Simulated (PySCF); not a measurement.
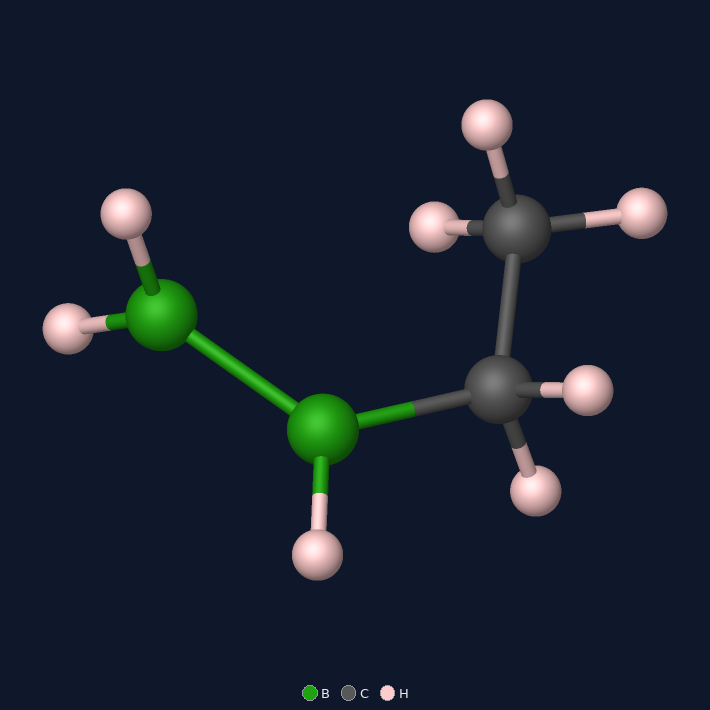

The picture comes from a calculation with PySCF.

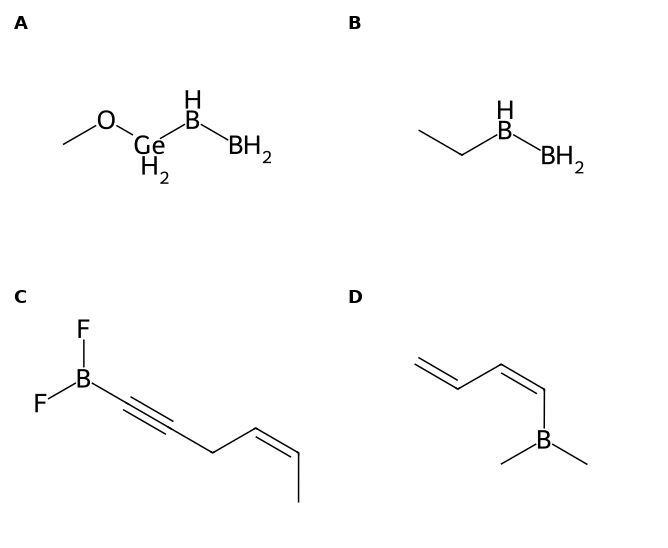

**The first picture shows one of the molecules drawn in the second. Which?**

B, `BBCC`.

Run times: 4 timed runs behind this (inputs of 12 to 18 atoms) needed 22 to 92 s of wall time each, on one thread of Arm Neoverse N1. The hosts were shared, so the times are rough.
